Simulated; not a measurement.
# CsH: the cell at several levels of theory

Aim: relax CsH in the zincblende structure with PBE, r2SCAN, PBEsol, LDA and HSE06 and see how far the functionals disagree on the cell. This is a trial cell built on a prototype, not taken from a measured structure, and it needn't be the compound's ground state.

Program: an electronic-structure code. PAW datasets, plane waves, zero pressure. The cell comes from a prototype generator: it can be a known phase or a hypothetical one. Spin polarisation is off.

## 1. The cell

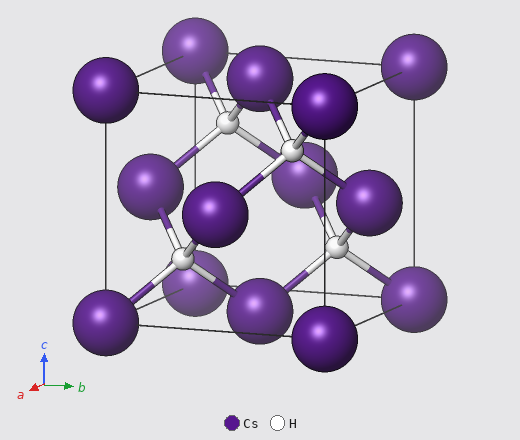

The cell seen slightly off an axis (caesium purple, hydrogen white). The conventional cell is drawn.

Structure file:

```cif
data_structure
_symmetry_space_group_name_H-M 'F-43m'
_symmetry_Int_Tables_number 216
_cell_length_a 6.0578
_cell_length_b 6.0578
_cell_length_c 6.0578
_cell_angle_alpha 90.000
_cell_angle_beta 90.000
_cell_angle_gamma 90.000
_cell_volume 222.30
loop_
_atom_site_label
_atom_site_type_symbol
_atom_site_symmetry_multiplicity
_atom_site_Wyckoff_symbol
_atom_site_fract_x
_atom_site_fract_y
_atom_site_fract_z
_atom_site_occupancy
Cs1 Cs 4 a 0.00000 0.00000 0.00000 1
H1 H 4 d 0.25000 0.25000 0.75000 1
```

## 2. PBE: cell and atoms

input.yaml reads:

```yaml
crystal:
  lattice:
    - [0.0, 3.0288949822, 3.0288949822]
    - [3.0288949822, 0.0, 3.0288949822]
    - [3.0288949822, 3.0288949822, 0.0]
  atoms:
    - { symbol: Cs, position: [0.0, 0.0, 0.0] }
    - { symbol: H, position: [0.25, 0.25, 0.25] }
kpoints:
  mp_grid: { grid: [6, 6, 6] }
hamiltonian:
  xc: pbe
scf:
  occupations: { method: fermi_dirac, width: 0.02 }
relax:
  f_tol: 0.005
  cell: {}
```

Launch:

```console
$ dft run input.yaml --threads 2 --pin off --max-ram 2211MiB --backend cpu --events-out ev --progress --plain --runs-dir out
```

What it wrote:

```text
Warning: RAYON_NUM_THREADS=2 ignored (pool sized by the plan → 2); use --threads N
Engine: dft, aarch64-unknown-linux-gnu
Pseudopotentials: kind: paw
Pseudopotential: Cs, paw, valence charge 9, recommended cutoff 420 eV (normal), Cs.paw
Pseudopotential: H, paw, valence charge 1, recommended cutoff 420 eV (normal), H.paw
Functional definition: PBE
  parameter kappa = 0.804
  parameter beta = 0.06672455060314922
  exchange = pbe_x(kappa = kappa, mu = beta*pi^2/3)
  correlation = pbe_c(beta = beta)
Crystal: 2 atoms, lattice volume = 55.575 Å³
Basis set: ecut = 420 eV, 1067 PW (Γ), exchange–correlation on 60×60×60 points (8 copies of the dense FFT grid, shifted against one another)
Bands: 9, of which v1, the nominal top of the filled ones, is band 5 counted from 1 (4 counted from 0)
Symmetry: 24 space group operations
Space group: F-43m (ITA 216), of the structure as read, at distance tolerance 3.8e-5 Å
k-points: 16 of 216 (time reversal used)
Non-local potential: Cs, projectors of the file, l = 0: 3, l = 1: 2, l = 2: 2, l = 3: 2
Non-local potential: H, projectors of the file, l = 0: 2, l = 1: 1
PAW form: soft (Blöchl's): semilocal exchange-correlation on the pseudo side does not see the compensation charge
PAW one-centre angular grid: Cs, 194 points (default); XC on 64 Gauss nodes
PAW one-centre angular grid: H, 110 points (default); XC on 64 Gauss nodes
Initial density: superposition of atomic densities (neutral atoms: chi_scale 0, normalization atom), corrected by the library's trained network
Initial wavefunctions: pseudopotential atomic-orbital guess
Functional: x = pbe(κ = 0.804, μ = 0.2195149727645171), c = pbe(β = 0.06672455060314922)
SCF iter   1: F=—  HF=-5686.447925 eV  |F-HF|=—  |Δ(HF+E_count)|=         —  Δρ=1.44e-3  dr2=1.89e-3  ethr=1.77e-3  ⟨swp⟩=6.6  Hψ=1250  notcnv=0
preconditioner: auto → none  [insulator: Δε(μ)=2.317 eV  Ē_g=11.494 eV  σ=0.020 eV  W_gap=1.00  n_scr=8 (ndim 8)  ℏωp=14.1 eV  f_vac=0.051  D(μ)=0.00/eV (n_scr^D=0)  ε∞_Penn≈2.5]
SCF iter   2: F=—  HF=-5686.447762 eV  |F-HF|=—  |Δ(HF+E_count)|=   1.63e-4  Δρ=8.22e-4  dr2=5.04e-4  ethr=1.89e-5  ⟨swp⟩=2.7  Hψ=394  notcnv=0
SCF iter   3: F=—  HF=-5686.447976 eV  |F-HF|=—  |Δ(HF+E_count)|=   2.14e-4  Δρ=2.10e-4  dr2=2.56e-5  ethr=5.04e-6  ⟨swp⟩=3.0  Hψ=283  notcnv=0
SCF iter   4: F=—  HF=-5686.448026 eV  |F-HF|=—  |Δ(HF+E_count)|=   4.98e-5  Δρ=4.39e-5  dr2=9.28e-7  ethr=2.56e-7  ⟨swp⟩=2.1  Hψ=243  notcnv=0
iter 5 did not close the SCF: its close was put off for the readings that it lacked (scf_convergence_deferred on its scf_iter line)
SCF iter   5: F=-5686.448030 eV  HF=-5686.448030 eV  |F-HF|=1.17e-7  |Δ(HF+E_count)|=   4.12e-6  Δρ=6.69e-6  dr2=1.60e-8  ethr=9.28e-9  ⟨swp⟩=2.1  Hψ=222  notcnv=0
SCF iter   6: F=-5686.448030 eV  HF=-5686.448030 eV  |F-HF|=5.72e-10  |Δ(HF+E_count)|=   1.33e-7  Δρ=3.59e-7  dr2=4.51e-11  ethr=1.60e-10  ⟨swp⟩=2.3  Hψ=505  notcnv=0
SCF 1 converged in 6 iterations: F = -5686.448030 eV  dr2 = 4.51e-11
relax step   1: F+E_penalty+E_count = -5686.44803046 eV  Δ(F+E_penalty+E_count) = +0.000e0 eV  max|allowed force component| = 6.317e-17 eV/Å  Δτ_max = 0.0000 Å  P = +5.836 GPa  Ω = 55.575 Å³  (6 SCF iters, dr2 threshold 1.00e-7 eV, accepted)
Crystal: 2 atoms, lattice volume = 64.106 Å³
Basis set: ecut = 420 eV, 1243 PW (Γ), exchange–correlation on 60×60×60 points (8 copies of the dense FFT grid, shifted against one another)
Initial density: handed on by an earlier stage of this run
Initial wavefunctions: those handed on with the density
iter 1 solved again at ethr=6.61e-4 eV; its pass at ethr=3.10e-3 eV (dr2=6.61e-2 eV) is discarded
SCF iter   1: F=—  HF=-5686.701736 eV  |F-HF|=—  |Δ(HF+E_count)|=         —  Δρ=8.48e-3  dr2=6.74e-2  ethr=6.61e-4  ⟨swp⟩=1.0  Hψ=1402  notcnv=0
preconditioner: auto → none  [insulator: Δε(μ)=2.357 eV  Ē_g=11.328 eV  σ=0.020 eV  W_gap=1.00  n_scr=14 (ndim 8)  ℏωp=13.1 eV  f_vac=0.135  D(μ)=0.00/eV (n_scr^D=0)  ε∞_Penn≈2.3]
SCF iter   2: F=—  HF=-5686.676689 eV  |F-HF|=—  |Δ(HF+E_count)|=   2.50e-2  Δρ=1.29e-3  dr2=1.29e-3  ethr=6.61e-4  ⟨swp⟩=2.0  Hψ=224  notcnv=0
SCF iter   3: F=—  HF=-5686.677044 eV  |F-HF|=—  |Δ(HF+E_count)|=   3.55e-4  Δρ=5.96e-4  dr2=1.87e-4  ethr=1.29e-5  ⟨swp⟩=2.1  Hψ=344  notcnv=0
SCF iter   4: F=—  HF=-5686.677310 eV  |F-HF|=—  |Δ(HF+E_count)|=   2.66e-4  Δρ=5.13e-5  dr2=2.47e-6  ethr=1.87e-6  ⟨swp⟩=2.1  Hψ=274  notcnv=0
SCF iter   5: F=-5686.677312 eV  HF=-5686.677311 eV  |F-HF|=9.85e-9  |Δ(HF+E_count)|=   1.09e-6  Δρ=1.20e-5  dr2=1.53e-7  ethr=2.00e-9  ⟨swp⟩=5.2  Hψ=528  notcnv=0
SCF 2 converged in 5 iterations: F = -5686.677312 eV  dr2 = 1.53e-7
relax step   2: F+E_penalty+E_count = -5686.67731151 eV  Δ(F+E_penalty+E_count) = -2.293e-1 eV  max|allowed force component| = 5.005e-17 eV/Å  Δτ_max = 0.0000 Å  P = +3.066 GPa  Ω = 64.106 Å³  energy of the carried Pulay correction = -1.565e-3 eV  (5 SCF iters, dr2 threshold 2.00e-7 eV, accepted)
Crystal: 2 atoms, lattice volume = 73.468 Å³
Basis set: ecut = 420 eV, 1459 PW (Γ), exchange–correlation on 60×60×60 points (8 copies of the dense FFT grid, shifted against one another)
iter 1 solved again at ethr=5.84e-4 eV; its pass at ethr=3.10e-3 eV (dr2=5.84e-2 eV) is discarded
SCF iter   1: F=—  HF=-5686.818699 eV  |F-HF|=—  |Δ(HF+E_count)|=         —  Δρ=7.18e-3  dr2=5.94e-2  ethr=5.84e-4  ⟨swp⟩=1.0  Hψ=1396  notcnv=0
preconditioner: auto → none  [insulator: Δε(μ)=2.520 eV  Ē_g=11.176 eV  σ=0.020 eV  W_gap=1.00  n_scr=14 (ndim 8)  ℏωp=12.3 eV  f_vac=0.175  D(μ)=0.00/eV (n_scr^D=0)  ε∞_Penn≈2.2]
SCF iter   2: F=—  HF=-5686.796201 eV  |F-HF|=—  |Δ(HF+E_count)|=   2.25e-2  Δρ=1.04e-3  dr2=9.26e-4  ethr=5.84e-4  ⟨swp⟩=2.1  Hψ=225  notcnv=0
SCF iter   3: F=—  HF=-5686.796615 eV  |F-HF|=—  |Δ(HF+E_count)|=   4.14e-4  Δρ=5.30e-4  dr2=1.69e-4  ethr=9.26e-6  ⟨swp⟩=2.6  Hψ=354  notcnv=0
SCF iter   4: F=—  HF=-5686.796872 eV  |F-HF|=—  |Δ(HF+E_count)|=   2.58e-4  Δρ=4.14e-5  dr2=2.09e-6  ethr=1.69e-6  ⟨swp⟩=2.1  Hψ=274  notcnv=0
SCF iter   5: F=-5686.796873 eV  HF=-5686.796873 eV  |F-HF|=1.35e-7  |Δ(HF+E_count)|=   1.01e-6  Δρ=1.27e-5  dr2=1.91e-7  ethr=2.00e-9  ⟨swp⟩=5.7  Hψ=538  notcnv=0
SCF 3 converged in 5 iterations: F = -5686.796873 eV  dr2 = 1.91e-7
relax step   3: F+E_penalty+E_count = -5686.79687321 eV  Δ(F+E_penalty+E_count) = -1.196e-1 eV  max|allowed force component| = 4.563e-17 eV/Å  Δτ_max = 0.0000 Å  P = +1.230 GPa  Ω = 73.468 Å³  energy of the carried Pulay correction = -3.046e-3 eV  (5 SCF iters, dr2 threshold 2.00e-7 eV, accepted)
Crystal: 2 atoms, lattice volume = 82.817 Å³
Basis set: ecut = 420 eV, 1639 PW (Γ), exchange–correlation on 60×60×60 points (8 copies of the dense FFT grid, shifted against one another)
iter 1 solved again at ethr=4.30e-4 eV; its pass at ethr=3.10e-3 eV (dr2=4.30e-2 eV) is discarded
SCF iter   1: F=—  HF=-5686.849251 eV  |F-HF|=—  |Δ(HF+E_count)|=         —  Δρ=5.63e-3  dr2=4.36e-2  ethr=4.30e-4  ⟨swp⟩=1.0  Hψ=1395  notcnv=0
preconditioner: auto → none  [insulator: Δε(μ)=2.636 eV  Ē_g=11.061 eV  σ=0.020 eV  W_gap=1.00  n_scr=14 (ndim 8)  ℏωp=11.5 eV  f_vac=0.205  D(μ)=0.00/eV (n_scr^D=0)  ε∞_Penn≈2.1]
SCF iter   2: F=—  HF=-5686.831413 eV  |F-HF|=—  |Δ(HF+E_count)|=   1.78e-2  Δρ=8.15e-4  dr2=5.86e-4  ethr=4.30e-4  ⟨swp⟩=2.0  Hψ=224  notcnv=0
SCF iter   3: F=—  HF=-5686.831754 eV  |F-HF|=—  |Δ(HF+E_count)|=   3.40e-4  Δρ=4.34e-4  dr2=1.35e-4  ethr=5.86e-6  ⟨swp⟩=2.0  Hψ=373  notcnv=0
SCF iter   4: F=—  HF=-5686.831948 eV  |F-HF|=—  |Δ(HF+E_count)|=   1.95e-4  Δρ=3.65e-5  dr2=1.87e-6  ethr=1.35e-6  ⟨swp⟩=2.2  Hψ=268  notcnv=0
SCF iter   5: F=-5686.831949 eV  HF=-5686.831949 eV  |F-HF|=4.80e-8  |Δ(HF+E_count)|=   2.74e-7  Δρ=9.18e-6  dr2=1.09e-7  ethr=2.00e-9  ⟨swp⟩=5.2  Hψ=531  notcnv=0
SCF 4 converged in 5 iterations: F = -5686.831949 eV  dr2 = 1.09e-7
relax step   4: F+E_penalty+E_count = -5686.83194858 eV  Δ(F+E_penalty+E_count) = -3.508e-2 eV  max|allowed force component| = 3.892e-17 eV/Å  Δτ_max = 0.0000 Å  P = +0.103 GPa  Ω = 82.817 Å³  energy of the carried Pulay correction = -4.329e-3 eV  (5 SCF iters, dr2 threshold 2.00e-7 eV, accepted)
Crystal: 2 atoms, lattice volume = 83.794 Å³
iter 1 solved again at ethr=3.18e-6 eV; its pass at ethr=3.10e-3 eV (dr2=3.18e-4 eV) is discarded
SCF iter   1: F=—  HF=-5686.832264 eV  |F-HF|=—  |Δ(HF+E_count)|=         —  Δρ=4.88e-4  dr2=3.29e-4  ethr=3.18e-6  ⟨swp⟩=2.0  Hψ=1319  notcnv=0
preconditioner: auto → none  [insulator: Δε(μ)=2.857 eV  Ē_g=11.065 eV  σ=0.020 eV  W_gap=1.00  n_scr=14 (ndim 8)  ℏωp=11.5 eV  f_vac=0.177  D(μ)=0.00/eV (n_scr^D=0)  ε∞_Penn≈2.1]
SCF iter   2: F=—  HF=-5686.832175 eV  |F-HF|=—  |Δ(HF+E_count)|=   8.91e-5  Δρ=7.46e-5  dr2=6.78e-6  ethr=3.18e-6  ⟨swp⟩=2.0  Hψ=169  notcnv=0
SCF iter   3: F=—  HF=-5686.832175 eV  |F-HF|=—  |Δ(HF+E_count)|=   3.94e-7  Δρ=3.83e-5  dr2=1.28e-6  ethr=6.78e-8  ⟨swp⟩=2.9  Hψ=218  notcnv=0
SCF iter   4: F=-5686.832178 eV  HF=-5686.832178 eV  |F-HF|=1.67e-8  |Δ(HF+E_count)|=   2.74e-6  Δρ=4.16e-6  dr2=2.02e-8  ethr=2.67e-10  ⟨swp⟩=4.0  Hψ=639  notcnv=0
SCF 5 converged in 4 iterations: F = -5686.832178 eV  dr2 = 2.02e-8
relax step   5: F+E_penalty+E_count = -5686.83217791 eV  Δ(F+E_penalty+E_count) = -2.293e-4 eV  max|allowed force component| = 4.704e-17 eV/Å  Δτ_max = 0.0000 Å  P = +0.013 GPa  Ω = 83.794 Å³  energy of the carried Pulay correction = -4.454e-3 eV  (4 SCF iters, dr2 threshold 2.67e-8 eV, accepted)
Basis set: ecut = 420 eV, 1639 PW (Γ), exchange–correlation on 72×72×72 points (8 copies of the dense FFT grid, shifted against one another)
Initial wavefunctions: pseudopotential atomic-orbital guess (no wavefunctions were taken with the density)
iter 1 solved again at ethr=1.59e-6 eV; its pass at ethr=3.10e-3 eV (dr2=1.59e-4 eV) is discarded
SCF iter   1: F=—  HF=-5686.843510 eV  |F-HF|=—  |Δ(HF+E_count)|=         —  Δρ=8.99e-4  dr2=8.32e-5  ethr=1.59e-6  ⟨swp⟩=2.2  Hψ=1599  notcnv=0
preconditioner: auto → none  [insulator: Δε(μ)=2.871 eV  Ē_g=11.061 eV  σ=0.020 eV  W_gap=1.00  n_scr=14 (ndim 8)  ℏωp=11.5 eV  f_vac=0.171  D(μ)=0.00/eV (n_scr^D=0)  ε∞_Penn≈2.1]
SCF iter   2: F=—  HF=-5686.846332 eV  |F-HF|=—  |Δ(HF+E_count)|=   2.82e-3  Δρ=4.44e-4  dr2=1.56e-5  ethr=8.32e-7  ⟨swp⟩=2.1  Hψ=229  notcnv=0
SCF iter   3: F=—  HF=-5686.847447 eV  |F-HF|=—  |Δ(HF+E_count)|=   1.11e-3  Δρ=6.49e-5  dr2=3.68e-7  ethr=1.56e-7  ⟨swp⟩=2.1  Hψ=266  notcnv=0
SCF iter   4: F=—  HF=-5686.847466 eV  |F-HF|=—  |Δ(HF+E_count)|=   1.89e-5  Δρ=3.35e-6  dr2=4.79e-9  ethr=3.68e-9  ⟨swp⟩=2.1  Hψ=210  notcnv=0
SCF iter   5: F=—  HF=-5686.847466 eV  |F-HF|=—  |Δ(HF+E_count)|=   6.55e-8  Δρ=8.58e-7  dr2=1.31e-10  ethr=4.79e-11  ⟨swp⟩=2.1  Hψ=220  notcnv=0
SCF iter   6: F=-5686.847466 eV  HF=-5686.847466 eV  |F-HF|=7.73e-11  |Δ(HF+E_count)|=   1.42e-8  Δρ=5.58e-8  dr2=4.79e-12  ethr=1.00e-12  ⟨swp⟩=6.4  Hψ=553  notcnv=0
SCF 6 converged in 6 iterations: F = -5686.847466 eV  dr2 = 4.79e-12
relax step   6: F+E_penalty+E_count = -5686.84746612 eV  Δ(F+E_penalty+E_count) = -1.529e-2 eV  max|allowed force component| = 4.583e-17 eV/Å  Δτ_max = 0.0000 Å  P = +0.156 GPa  Ω = 83.794 Å³  stress off target by 1.56e-1 GPa  SCF on the basis re-selected at this cell (its energy is not comparable with the rows above)  (6 SCF iters)
basis re-selected at this cell: Δ(F+E_penalty+E_count) = -1.529e-2 eV, ΔP = +0.143 GPa vs the last step (what re-selecting the basis moved, of the pressure what is left beyond the Pulay correction that the steps carried, after the strain that the cell walked since its last selection, with what the two solves' SCF thresholds leave and, on support functions, any second-order correction that the steps lacked; it is no measure of the basis error at this ecutwfc). The dense FFT grid was sized anew with the basis: this SCF ran on 36×36×36 points, the steps before it on 30×30×30, so part of this shift can come from that change (see relax.cell in the input reference). This SCF's stress stands 1.56e-1 GPa from its target on what of the cell is left free (relax.cell.stress_tol is 5.00e-2 GPa) and its largest allowed force component is 4.58e-17 eV/Å (relax.f_tol is 5.00e-3 eV/Å): not within both, so this SCF does not close the relaxation
Crystal: 2 atoms, lattice volume = 85.396 Å³
Basis set: ecut = 420 eV, 1687 PW (Γ), exchange–correlation on 72×72×72 points (8 copies of the dense FFT grid, shifted against one another)
iter 1 solved again at ethr=8.33e-6 eV; its pass at ethr=3.10e-3 eV (dr2=8.33e-4 eV) is discarded
SCF iter   1: F=—  HF=-5686.848371 eV  |F-HF|=—  |Δ(HF+E_count)|=         —  Δρ=7.71e-4  dr2=8.56e-4  ethr=8.33e-6  ⟨swp⟩=2.0  Hψ=1341  notcnv=0
preconditioner: auto → none  [insulator: Δε(μ)=2.858 eV  Ē_g=11.052 eV  σ=0.020 eV  W_gap=1.00  n_scr=14 (ndim 8)  ℏωp=11.4 eV  f_vac=0.182  D(μ)=0.00/eV (n_scr^D=0)  ε∞_Penn≈2.1]
SCF iter   2: F=—  HF=-5686.848134 eV  |F-HF|=—  |Δ(HF+E_count)|=   2.37e-4  Δρ=1.16e-4  dr2=1.64e-5  ethr=8.33e-6  ⟨swp⟩=2.0  Hψ=209  notcnv=0
SCF iter   3: F=—  HF=-5686.848153 eV  |F-HF|=—  |Δ(HF+E_count)|=   1.91e-5  Δρ=6.17e-5  dr2=3.32e-6  ethr=1.64e-7  ⟨swp⟩=2.6  Hψ=197  notcnv=0
SCF iter   4: F=-5686.848160 eV  HF=-5686.848160 eV  |F-HF|=3.05e-8  |Δ(HF+E_count)|=   7.10e-6  Δρ=3.68e-6  dr2=1.57e-8  ethr=6.08e-10  ⟨swp⟩=3.9  Hψ=611  notcnv=0
SCF 7 converged in 4 iterations: F = -5686.848160 eV  dr2 = 1.57e-8
relax step   7: F+E_penalty+E_count = -5686.84816020 eV  Δ(F+E_penalty+E_count) = -6.941e-4 eV  max|allowed force component| = 3.213e-17 eV/Å  Δτ_max = 0.0000 Å  P = +0.028 GPa  Ω = 85.396 Å³  energy of the carried Pulay correction = -2.175e-4 eV  (4 SCF iters, dr2 threshold 6.08e-8 eV, accepted)
iter 1 solved again at ethr=4.41e-7 eV; its pass at ethr=3.10e-3 eV (dr2=4.41e-5 eV) is discarded
SCF iter   1: F=—  HF=-5686.847946 eV  |F-HF|=—  |Δ(HF+E_count)|=         —  Δρ=5.71e-5  dr2=1.23e-7  ethr=4.41e-7  ⟨swp⟩=3.4  Hψ=1654  notcnv=0
preconditioner: auto → none  [insulator: Δε(μ)=2.881 eV  Ē_g=11.049 eV  σ=0.020 eV  W_gap=1.00  n_scr=14 (ndim 8)  ℏωp=11.4 eV  f_vac=0.176  D(μ)=0.00/eV (n_scr^D=0)  ε∞_Penn≈2.1]
SCF iter   2: F=—  HF=-5686.848275 eV  |F-HF|=—  |Δ(HF+E_count)|=   3.28e-4  Δρ=2.82e-5  dr2=2.57e-8  ethr=1.23e-9  ⟨swp⟩=2.0  Hψ=231  notcnv=0
SCF iter   3: F=—  HF=-5686.848381 eV  |F-HF|=—  |Δ(HF+E_count)|=   1.06e-4  Δρ=6.32e-6  dr2=1.68e-9  ethr=2.57e-10  ⟨swp⟩=2.0  Hψ=219  notcnv=0
SCF iter   4: F=—  HF=-5686.848386 eV  |F-HF|=—  |Δ(HF+E_count)|=   5.05e-6  Δρ=3.32e-7  dr2=4.99e-11  ethr=1.68e-11  ⟨swp⟩=2.0  Hψ=220  notcnv=0
SCF iter   5: F=-5686.848386 eV  HF=-5686.848386 eV  |F-HF|=7.28e-11  |Δ(HF+E_count)|=   7.49e-9  Δρ=7.72e-8  dr2=8.64e-12  ethr=1.00e-12  ⟨swp⟩=6.0  Hψ=550  notcnv=0
SCF 8 converged in 5 iterations: F = -5686.848386 eV  dr2 = 8.64e-12
relax step   8: F+E_penalty+E_count = -5686.84838587 eV  Δ(F+E_penalty+E_count) = -2.257e-4 eV  max|allowed force component| = 2.515e-17 eV/Å  Δτ_max = 0.0000 Å  P = +0.028 GPa  Ω = 85.396 Å³  stress off target by 2.79e-2 GPa  SCF on the basis re-selected at this cell (its energy is not comparable with the rows above)  (5 SCF iters)
basis re-selected at this cell: Δ(F+E_penalty+E_count) = -2.257e-4 eV, ΔP = -0.000 GPa vs the last step (what re-selecting the basis moved, of the pressure what is left beyond the Pulay correction that the steps carried, after the strain that the cell walked since its last selection, with what the two solves' SCF thresholds leave and, on support functions, any second-order correction that the steps lacked; it is no measure of the basis error at this ecutwfc). This SCF's stress stands 2.79e-2 GPa from its target on what of the cell is left free (relax.cell.stress_tol is 5.00e-2 GPa) and its largest allowed force component is 2.52e-17 eV/Å (relax.f_tol is 5.00e-3 eV/Å): within both
SCF converged after 5 iterations
Free energy (F): -5686.848386 eV
Harris-Foulkes:  -5686.848386 eV  (|F-HF|=7.28e-11)
Internal energy: -5686.848386 eV  (E = F + TS)
E sigma→0 (E₀):  -5686.848386 eV
Fermi energy:    2.869094 eV
--- Per-component energies (eV) ---
  E_band       = -76.207534
  E_kinetic    = 155.186923
  E_local      = -338.348873  (includes V_loc(G=0)·N_el)
  E_nonlocal   = 31.434223
  E_hartree    = 117.370264
  E_xc         = -183.267228
  E_vxc        = -137.968805  (∫ρ·V_xc dr)
  E_paw        = -5067.130505  (= ΣΔE_a)
  E_vpaw       = -21.250504  (= ΣTr[D̂ρ^β])
  E_aug_tail   = -0.001080  (compensation charges beyond the density's cutoff)
  E_ewald      = -402.092111
  E_smearing   = -0.000000  (= −TS)
  E_closure    = -0.000000  (closes the sum)
  Σ components = -5686.848386   (vs F -5686.848386, Δ=0.00e0)
--- Forces (eV/Å), atoms counted from 1 ---
  atom   1  Cs     0.00000000     0.00000000     0.00000000
  atom   2  H      0.00000000     0.00000000     0.00000000
  max |Σ_I F_I| component: 5.15e-17 eV/Å
--- Stress (GPa, compression-positive) ---
        0.027911      -0.000000      -0.000000
       -0.000000       0.027911       0.000000
       -0.000000       0.000000       0.027911
  P = ⅓ Tr σ = 0.0279 GPa (0.279 kbar)
--- Relaxed structure (6 steps of the walk, 6 accepted, 2 SCFs on fresh bases) ---
  F+E_penalty+E_count = -5686.84838587 eV   max|allowed force component| = 2.515e-17 eV/Å   (the final SCF, on the basis selected at the relaxed cell)
  cell:  # Å, volume = 85.3958 Å³
    - [2.8343273174454497e-34, 3.495174604546396, 3.495174604546396]
    - [3.495174604546396, 4.017383992671594e-33, 3.495174604546396]
    - [3.495174604546396, 3.495174604546396, 3.756245993133619e-33]
  atoms:
    - { symbol: Cs, position: [-2.0141947377193058e-33, 3.3978359107201696e-34, -4.245639022946646e-34] }
    - { symbol: H, position: [0.25, 0.25, 0.25] }
```

It took 5.4 s on 2 threads of Arm Neoverse V1, shared host; peak memory 0.32 GiB.

Step by step:

```csv
step,energy change (meV/atom),largest force (eV/Å),pressure (GPa),volume (Å³/atom)
1,0.0,0.0000,5.84,27.788
2,-114.6,0.0000,3.07,32.053
3,-174.4,0.0000,1.23,36.734
4,-192.0,0.0000,0.10,41.409
5,-192.1,0.0000,0.01,41.897
6,-199.7,0.0000,0.16,41.897
7,-200.1,0.0000,0.03,42.698
8,-200.2,0.0000,0.03,42.698
```

Steps 6, 8 solve the same cell on a plane-wave basis chosen anew, so the energy can jump there without a move.

The table lists every geometry solved, with passes on a fresh basis, whose energies don't compare exactly with the rows above.

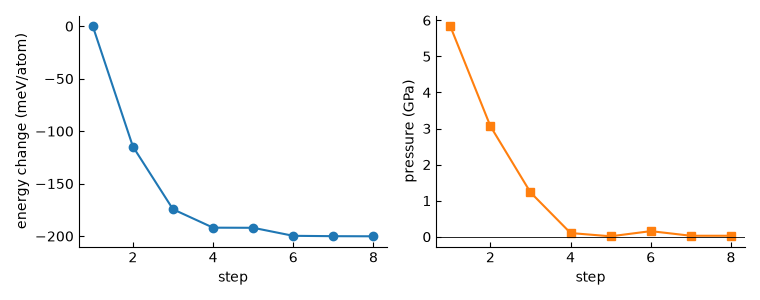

Energy and pressure along the relaxation.

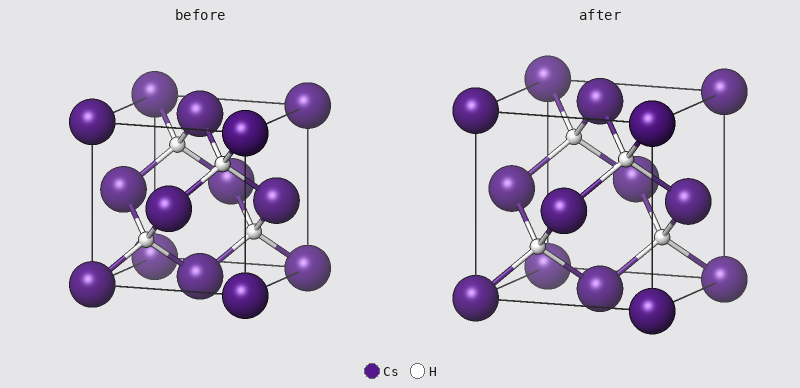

The cell before (left) and after (right), drawn at the same scale.

|  | before | after | change |
| --- | --- | --- | --- |
| a (Å) | 6.058 | 6.990 | +15.39 % |
| volume (Å³/atom) | 27.788 | 42.698 | +53.66 % |
| shortest distance (Å) | 2.623 | 3.027 | +15.39 % |
| space group | F-43m | F-43m | same |

(Continued in part 2 of 2.)
